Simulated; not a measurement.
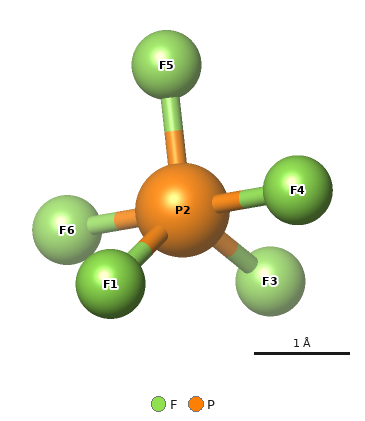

Fig. 1: The starting structure (ball-and-stick view, seen at a tilt; atoms are numbered from 1 in the order of the input).

Run report: PF5 (charge −1), geometry relaxation

- system: PF5, charge −1, multiplicity 2
- method: r2SCAN/def2-SVP, UKS

The geometry comes from this level: PBE0-D4/def2-TZVP. Figures and captions count atoms from 1; the log counts them from 0 in places.

Output
```
The last accepted step is kept in runs//last_step.txt (removed where the run ends without a failure and the disk answers)
Functional definition: r2SCAN
  name "r2SCAN"
  parameter k0 = 0.174
  parameter k1 = 0.065
  parameter a1 = 4.9479
  exchange = r2scan_x(k0 = k0, k1 = k1, a1 = a1)
  correlation = r2scan_c
947 factors; their error is unknown
mean field evaluation 1: about -22850.7399 eV, gradient 2.5e1 eV
mean field evaluation 2: about -22848.9345 eV, gradient 3.6e1 eV
mean field evaluation 4: about -22852.7960 eV, gradient 4.6e-1 eV
mean field evaluation 8: about -22852.7536 eV, gradient 6.5e-2 eV
mean field evaluation 16: about -22852.7536 eV, gradient 2.7e-5 eV
mean field -22852.75361295 eV, -839.8232051232 hartree, gradient 2.6e-5 eV, S^2 0.752535; 0 other end points of the search recorded, 0 dependent functions left out
the calculation of the forces begins
reference -22852.75361998 eV, -839.8232053814 hartree; 31, 30 occupied and 57, 58 virtual orbitals, 947 factors
relax step   1: F+E_penalty+E_count = -22852.75361295 eV  Δ(F+E_penalty+E_count) = +0.000e0 eV  max|allowed force component| = 6.396e0 eV/Å  Δτ_max = 0.0000 Å  (38 SCF iters, accepted)
these checks for a lower state are left out or cut short: starts, cluster_reference, orbital_swaps, neighbouring_geometries, increment
947 factors; their error is unknown
mean field -22854.45078751 eV, -839.8855751380 hartree, gradient 1.2e-5 eV, S^2 0.752839; 0 other end points of the search recorded, 0 dependent functions left out
[... from here on the field's lines of each further geometry are left out, up to the last ...]
relax step   2: F+E_penalty+E_count = -22854.45078751 eV  Δ(F+E_penalty+E_count) = -1.697e0 eV  max|allowed force component| = 4.144e0 eV/Å  Δτ_max = 0.0664 Å  (43 SCF iters, accepted)
relax step   3: F+E_penalty+E_count = -22855.74615154 eV  Δ(F+E_penalty+E_count) = -1.295e0 eV  max|allowed force component| = 1.136e-1 eV/Å  Δτ_max = 0.1397 Å  (43 SCF iters, accepted)
relax step   4: F+E_penalty+E_count = -22855.74889192 eV  Δ(F+E_penalty+E_count) = -2.740e-3 eV  max|allowed force component| = 3.776e-2 eV/Å  Δτ_max = 0.0073 Å  (39 SCF iters, accepted)
relax step   5: F+E_penalty+E_count = -22855.74916310 eV  Δ(F+E_penalty+E_count) = -2.712e-4 eV  max|allowed force component| = 2.454e-3 eV/Å  Δτ_max = 0.0034 Å  (38 SCF iters, accepted)
relax step   6: F+E_penalty+E_count = -22855.74916733 eV  Δ(F+E_penalty+E_count) = -4.230e-6 eV  max|allowed force component| = 4.842e-3 eV/Å  Δτ_max = 0.0004 Å  (31 SCF iters, accepted)
relax step   7: F+E_penalty+E_count = -22855.74918719 eV  Δ(F+E_penalty+E_count) = -1.985e-5 eV  max|allowed force component| = 1.047e-2 eV/Å  Δτ_max = 0.0007 Å  (31 SCF iters, accepted)
relax step   8: F+E_penalty+E_count = -22855.74942167 eV  Δ(F+E_penalty+E_count) = -2.345e-4 eV  max|allowed force component| = 3.286e-2 eV/Å  Δτ_max = 0.0033 Å  (32 SCF iters, accepted)
relax step   9: F+E_penalty+E_count = -22855.75455483 eV  Δ(F+E_penalty+E_count) = -5.133e-3 eV  max|allowed force component| = 1.527e-1 eV/Å  Δτ_max = 0.0166 Å  (37 SCF iters, accepted)
relax step  10: F+E_penalty+E_count = -22856.09695010 eV  Δ(F+E_penalty+E_count) = -3.424e-1 eV  max|allowed force component| = 1.284e0 eV/Å  Δτ_max = 0.1537 Å  (40 SCF iters, accepted)
relax step  11: F+E_penalty+E_count = -22856.84570605 eV  Δ(F+E_penalty+E_count) = -7.488e-1 eV  max|allowed force component| = 1.520e0 eV/Å  Δτ_max = 0.2000 Å  (37 SCF iters, accepted)
relax step  12: F+E_penalty+E_count = -22857.31138024 eV  Δ(F+E_penalty+E_count) = -4.657e-1 eV  max|allowed force component| = 9.992e-1 eV/Å  Δτ_max = 0.1950 Å  (36 SCF iters, accepted)
relax step  13: F+E_penalty+E_count = -22857.09837863 eV  Δ(F+E_penalty+E_count) = +2.130e-1 eV  max|allowed force component| = 2.734e0 eV/Å  Δτ_max = 0.2000 Å  (34 SCF iters, rejected (line search))
relax step  14: F+E_penalty+E_count = -22857.49033474 eV  Δ(F+E_penalty+E_count) = -1.790e-1 eV  max|allowed force component| = 5.301e-1 eV/Å  Δτ_max = 0.1000 Å  (34 SCF iters, accepted)
relax step  15: F+E_penalty+E_count = -22857.51212779 eV  Δ(F+E_penalty+E_count) = -2.179e-2 eV  max|allowed force component| = 6.784e-2 eV/Å  Δτ_max = 0.0441 Å  (29 SCF iters, accepted)
relax step  16: F+E_penalty+E_count = -22857.51304866 eV  Δ(F+E_penalty+E_count) = -9.209e-4 eV  max|allowed force component| = 1.609e-2 eV/Å  Δτ_max = 0.0070 Å  (31 SCF iters, accepted)
the calculation of the forces begins
reference -22857.51309925 eV, -839.9981130187 hartree; 31, 30 occupied and 57, 58 virtual orbitals, 947 factors
relax step  17: F+E_penalty+E_count = -22857.51309494 eV  Δ(F+E_penalty+E_count) = -4.628e-5 eV  max|allowed force component| = 9.947e-4 eV/Å  Δτ_max = 0.0020 Å  (26 SCF iters, accepted)
947 factors; their error is unknown
mean field evaluation 160: about -22857.5131 eV, gradient 8.0e-6 eV
```

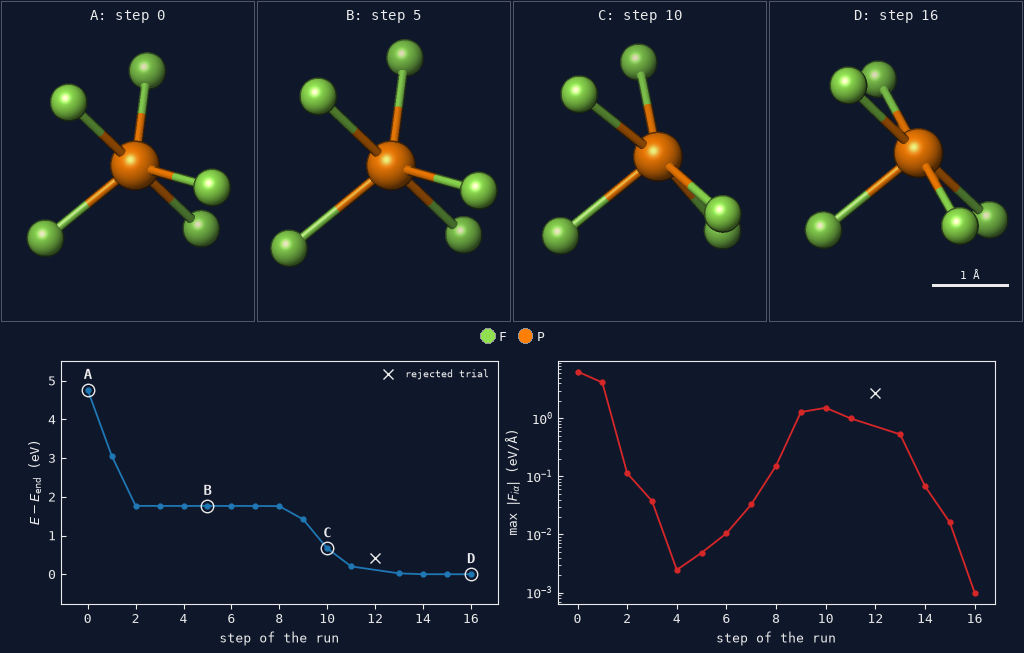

Fig. 2: Frames of the relaxation (ball-and-stick view, seen at a tilt) above the curves, on which the letters mark them (the first geometry is step 0 here and step 1 in the log).

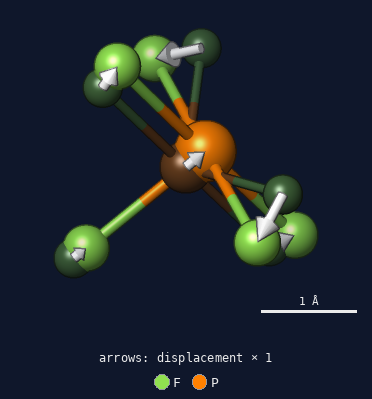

Fig. 3: Start (faint) and end (solid) with the displacements as white arrows, at true length (ball-and-stick view, seen at a tilt). The two geometries are laid on each other by the best rigid fit. The largest moves after the best rigid fit, 0.60 Å, are those of F1 and F5. Largest moves by element: F 0.60 Å, P 0.27 Å. Distances before and after: F1–P2 1.542 → 1.682 Å, P2–F4 1.579 → 1.682 Å, P2–F3 1.542 → 1.635 Å. Among the angles that change: F1–P2–F5 120.0° → 179.4°, F1–P2–F3 120.0° → 90.3°. After 16 geometry steps the energy has fallen by 4.759 eV. The largest force component goes from 6.4 to 0.001 eV/Å. The line search rejected the trial step at point 12 (counted from 0) and went back. (Atoms are counted from 1 in the order of the input.)

```
mean field -22857.51309494 eV, -839.9981128601 hartree, gradient 8.0e-6 eV, S^2 0.752585; 1 other end points of the search recorded, 0 dependent functions left out
the calculation of the forces begins
reference -22857.51309925 eV, -839.9981130187 hartree; 31, 30 occupied and 57, 58 virtual orbitals, 947 factors
Total energy: -22857.51309925 eV, -839.9981130187 hartree
Atom 0 at    -0.631027    -1.257370     0.962380 Å, force    -0.000995    -0.000503     0.000291 eV/Å
Atom 1 at     0.226845    -0.091872     0.104996 Å, force     0.000918    -0.000833     0.000808 eV/Å
Atom 2 at    -1.166176     0.472452    -0.539894 Å, force    -0.000410    -0.000301     0.000198 eV/Å
Atom 3 at     0.398539    -1.163729    -1.179997 Å, force    -0.000030     0.000720    -0.000082 eV/Å
Atom 4 at     1.100743     1.067138    -0.744974 Å, force     0.000470     0.000703    -0.000523 eV/Å
Atom 5 at     0.071075     0.973391     1.397480 Å, force     0.000047     0.000215    -0.000691 eV/Å
Dipole moment:     0.045621    -0.018478     0.021117 e Å
```

Trajectory as extended XYZ (Å, eV, eV/Å), 17 frames, from step=1 to step=17
```
6
Properties=species:S:1:pos:R:3:forces:R:3 step=1 energy=-22852.75361
F    -0.0297   -1.1886    0.9818   -0.1419  -5.6575   4.6729
P     0.0000    0.0000    0.0000    0.0007  -0.0012   0.0011
F    -1.3139    0.5313   -0.6074   -6.2542   2.5288  -2.8913
F     0.1537   -1.0031   -1.2097    0.5369  -3.5044  -4.2272
F     1.3436    0.6573   -0.3743    6.3956   3.1293  -1.7821
F    -0.1537    1.0031    1.2097   -0.5371   3.5051   4.2266
6
Properties=species:S:1:pos:R:3:forces:R:3 step=2 energy=-22854.45079
F    -0.0310   -1.2398    1.0240   -0.0922  -3.6660   3.0280
P     0.0000    0.0000    0.0000    0.0007   0.0001   0.0000
F    -1.3705    0.5541   -0.6336   -4.0519   1.6382  -1.8731
F     0.1589   -1.0370   -1.2507    0.3465  -2.2623  -2.7287
F     1.4015    0.6857   -0.3905    4.1437   2.0275  -1.1547
F    -0.1589    1.0370    1.2507   -0.3468   2.2625   2.7285
6
Properties=species:S:1:pos:R:3:forces:R:3 step=3 energy=-22855.74615
F    -0.0338   -1.3475    1.1130   -0.0029  -0.0925   0.0764
P     0.0000    0.0000    0.0000    0.0004  -0.0006   0.0005
F    -1.4894    0.6022   -0.6886   -0.1019   0.0412  -0.0471
F     0.1697   -1.1072   -1.3354   -0.0146   0.0942   0.1134
F     1.5232    0.7452   -0.4244    0.1048   0.0517  -0.0296
F    -0.1697    1.1072    1.3354    0.0142  -0.0940  -0.1136
6
Properties=species:S:1:pos:R:3:forces:R:3 step=4 energy=-22855.74889
F    -0.0339   -1.3519    1.1166   -0.0017  -0.0247   0.0203
P     0.0001    0.0000    0.0000    0.0006  -0.0005   0.0005
F    -1.4942    0.6042   -0.6908   -0.0261   0.0105  -0.0120
F     0.1689   -1.1025   -1.3298   -0.0051   0.0313   0.0375
F     1.5281    0.7477   -0.4258    0.0279   0.0145  -0.0085
F    -0.1689    1.1026    1.3297    0.0044  -0.0311  -0.0378
6
Properties=species:S:1:pos:R:3:forces:R:3 step=5 energy=-22855.74916
F    -0.0342   -1.3536    1.1180   -0.0025  -0.0010   0.0005
P     0.0001    0.0000    0.0001    0.0016  -0.0005   0.0006
F    -1.4960    0.6049   -0.6916    0.0022  -0.0011   0.0012
F     0.1686   -1.1004   -1.3272   -0.0008  -0.0001  -0.0007
F     1.5300    0.7488   -0.4265    0.0005   0.0022  -0.0017
F    -0.1686    1.1004    1.3272   -0.0009   0.0006   0.0001
6
Properties=species:S:1:pos:R:3:forces:R:3 step=6 energy=-22855.74917
F    -0.0345   -1.3537    1.1181   -0.0048  -0.0018   0.0008
P     0.0002   -0.0001    0.0001    0.0033  -0.0010   0.0013
F    -1.4958    0.6047   -0.6915    0.0045  -0.0023   0.0025
F     0.1686   -1.1004   -1.3272   -0.0017   0.0003  -0.0009
F     1.5301    0.7491   -0.4267    0.0006   0.0041  -0.0033
F    -0.1686    1.1004    1.3272   -0.0018   0.0007  -0.0004
6
Properties=species:S:1:pos:R:3:forces:R:3 step=7 energy=-22855.74919
F    -0.0351   -1.3540    1.1182   -0.0105  -0.0038   0.0018
P     0.0005   -0.0002    0.0002    0.0064  -0.0018   0.0023
F    -1.4952    0.6045   -0.6911    0.0096  -0.0049   0.0053
F     0.1685   -1.1004   -1.3273   -0.0033   0.0012  -0.0009
F     1.5302    0.7496   -0.4271    0.0011   0.0087  -0.0070
F    -0.1688    1.1005    1.3271   -0.0032   0.0007  -0.0015
6
Properties=species:S:1:pos:R:3:forces:R:3 step=8 energy=-22855.74942
F    -0.0383   -1.3549    1.1185   -0.0329  -0.0141   0.0075
P     0.0017   -0.0006    0.0007    0.0168  -0.0031   0.0047
F    -1.4933    0.6034   -0.6900    0.0327  -0.0167   0.0180
F     0.1685   -1.1004   -1.3271   -0.0108   0.0026  -0.0044
F     1.5301    0.7521   -0.4292    0.0051   0.0278  -0.0224
F    -0.1687    1.1004    1.3271   -0.0109   0.0035  -0.0034
6
Properties=species:S:1:pos:R:3:forces:R:3 step=9 energy=-22855.75455
F    -0.0541   -1.3595    1.1204   -0.1527  -0.0705   0.0391
P     0.0071   -0.0025    0.0030    0.1131  -0.0401   0.0476
F    -1.4818    0.5981   -0.6842    0.1308  -0.0607   0.0670
F     0.1689   -1.1002   -1.3264   -0.0528   0.0130  -0.0294
F     1.5283    0.7644   -0.4397    0.0162   0.1338  -0.1089
F    -0.1682    1.0998    1.3269   -0.0546   0.0246  -0.0154
6
Properties=species:S:1:pos:R:3:forces:R:3 step=10 energy=-22856.09695
F    -0.2007   -1.4028    1.1376   -0.9975   0.2590  -0.3414
P     0.0646   -0.0254    0.0293    1.2845  -0.5378   0.6091
F    -1.3811    0.5555   -0.6360    1.0217  -0.4112   0.4707
F     0.1744   -1.0992   -1.3181   -0.2813   0.3368   0.1693
F     1.5042    0.8793   -0.5380   -0.8182   0.4878  -0.5084
F    -0.1615    1.0925    1.3252   -0.2091  -0.1346  -0.3993
6
Properties=species:S:1:pos:R:3:forces:R:3 step=11 energy=-22856.84571
F    -0.3969   -1.3991    1.1096   -0.5234   1.0581  -0.9438
P     0.1607   -0.0654    0.0746    0.6004  -0.2243   0.2622
F    -1.2687    0.5126   -0.5862    1.1745  -0.4711   0.5397
F     0.2224   -1.1086   -1.2812    0.0724   0.3542   0.5453
F     1.3924    0.9997   -0.6520   -1.5200  -0.2635   0.0254
F    -0.1100    1.0608    1.3352    0.1962  -0.4535  -0.4288
6
Properties=species:S:1:pos:R:3:forces:R:3 step=12 energy=-22857.31138
F    -0.5586   -1.3307    1.0324    0.4272   0.7760  -0.5891
P     0.2477   -0.1011    0.1153   -0.9992   0.4441  -0.4952
F    -1.1437    0.4646   -0.5305   -0.2293   0.0811  -0.0964
F     0.2796   -1.1165   -1.2351    0.7197  -0.2227   0.4322
F     1.2229    1.0622   -0.7254   -0.6614  -0.7039   0.4996
F    -0.0480    1.0214    1.3433    0.7430  -0.3747   0.2489
6
Properties=species:S:1:pos:R:3:forces:R:3 step=13 energy=-22857.09838 accepted=F
F    -0.5822   -1.2224    0.9393   -0.9653  -0.6961   0.4582
P     0.2425   -0.0883    0.1040   -0.9823   0.4901  -0.5312
F    -1.2988    0.5358   -0.6093    2.7336  -1.0391   1.2089
F     0.4239   -1.1883   -1.1167   -0.2085   0.0031  -0.8815
F     1.1120    1.0528   -0.7314   -0.2394   0.4130  -0.3754
F     0.1026    0.9105    1.4140   -0.3380   0.8290   0.1210
6
Properties=species:S:1:pos:R:3:forces:R:3 step=14 energy=-22857.49033
F    -0.5940   -1.2802    0.9860   -0.0476   0.2265  -0.1938
P     0.2288   -0.0927    0.1059   -0.3913   0.1628  -0.1847
F    -1.1827    0.4803   -0.5485    0.5301  -0.2235   0.2527
F     0.3643   -1.1487   -1.1928    0.0944  -0.0412   0.0327
F     1.1461    1.0568   -0.7307   -0.2781  -0.0965   0.0447
F     0.0375    0.9845    1.3800    0.0924  -0.0281   0.0485
6
Properties=species:S:1:pos:R:3:forces:R:3 step=15 energy=-22857.51213
F    -0.6231   -1.2567    0.9628   -0.0597  -0.0678   0.0488
P     0.2280   -0.0922    0.1054    0.0035   0.0030  -0.0021
F    -1.1646    0.4714   -0.5388   -0.0474   0.0259  -0.0275
F     0.3908   -1.1598   -1.1815    0.0442  -0.0468  -0.0312
F     1.1052    1.0626   -0.7406    0.0266   0.0590  -0.0456
F     0.0637    0.9747    1.3928    0.0328   0.0267   0.0576
6
Properties=species:S:1:pos:R:3:forces:R:3 step=16 energy=-22857.51305
F    -0.6291   -1.2574    0.9626   -0.0131  -0.0114   0.0078
P     0.2272   -0.0920    0.1051   -0.0081   0.0014  -0.0022
F    -1.1658    0.4725   -0.5399   -0.0056  -0.0001  -0.0007
F     0.3969   -1.1632   -1.1809    0.0080  -0.0010   0.0059
F     1.1015    1.0659   -0.7439    0.0103   0.0161  -0.0120
F     0.0694    0.9742    1.3969    0.0086  -0.0050   0.0012
6
Properties=species:S:1:pos:R:3:forces:R:3 step=17 energy=-22857.51309
F    -0.6310   -1.2574    0.9624   -0.0010  -0.0005   0.0003
P     0.2268   -0.0919    0.1050    0.0009  -0.0008   0.0008
F    -1.1662    0.4725   -0.5399   -0.0004  -0.0003   0.0002
F     0.3985   -1.1637   -1.1800    0.0000   0.0007  -0.0001
F     1.1007    1.0671   -0.7450    0.0005   0.0007  -0.0005
F     0.0711    0.9734    1.3975    0.0000   0.0002  -0.0007
```

This output came from the following input.

The input
```yaml
crystal:
  periodic: [false, false, false]
  atoms:
    - {symbol: F, position_ang: [-0.029730, -1.188600, 0.981750]}
    - {symbol: P, position_ang: [0.000000, 0.000000, -0.000000]}
    - {symbol: F, position_ang: [-1.313890, 0.531260, -0.607420]}
    - {symbol: F, position_ang: [0.153700, -1.003060, -1.209740]}
    - {symbol: F, position_ang: [1.343610, 0.657350, -0.374340]}
    - {symbol: F, position_ang: [-0.153690, 1.003060, 1.209740]}
basis:
  gaussian:
    orbitals: def2-SVP
total_charge: -1
magnetization:
  spin_polarized: true
  initial_magnetization: 1
hamiltonian:
  xc: r2scan
relax: {}
```

Command:
```bash
dft run in.yaml --threads 1 --pin off --max-ram 3480MiB --events-out events.jsonl --progress --plain --runs-dir runs
```

Summary

- outcome: converged
- total energy: −839.998113 hartree
- basis functions: 88
- largest force: 0.001 eV/Å
- ⟨S²⟩: 0.753
- SCF solution under orbital rotations: stable
- hardware: 1 thread of Arm Neoverse V1, 112 GiB of memory available, shared host
- wall time: 3.8 min
- peak memory: 0.19 GiB
